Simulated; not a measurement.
# Electronic density of states of a random alloy of the wurtzite AlN-ScN line, x = 0.2778

Random alloy of the wurtzite AlN-ScN line, x = 0.2778, where x is the fraction of Sc on Al sites. The cell has 72 atoms, relaxed with the functional used here. A PBE calculation by the program (a plane-wave cutoff of 420 eV and 2 × 2 × 2 k-points). The curves show what each element contributes.

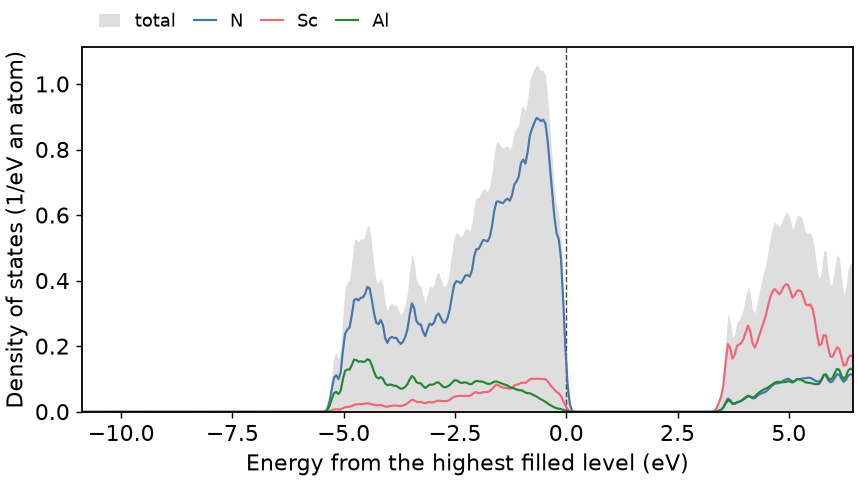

Filled and empty levels are 3.4 eV apart. The uppermost 1.5 eV of filled states are mostly N p (about 85 %). In the first eV above the gap, Sc d has the largest share (about 65 %). PBE as a rule gives too small a gap. The finest spikes come from the small number of k-points. Another cell of the same composition would give somewhat different levels, above all at the edges of the gap, where single levels can stand apart from the rest.

Cost of the run (SCF and DOS, PBE, Sc5Al13N18, 72 atoms, k-mesh 2×2×2, cutoff 420 eV): 69 s of wall time on 4 threads of Arm Neoverse V2, shared host.
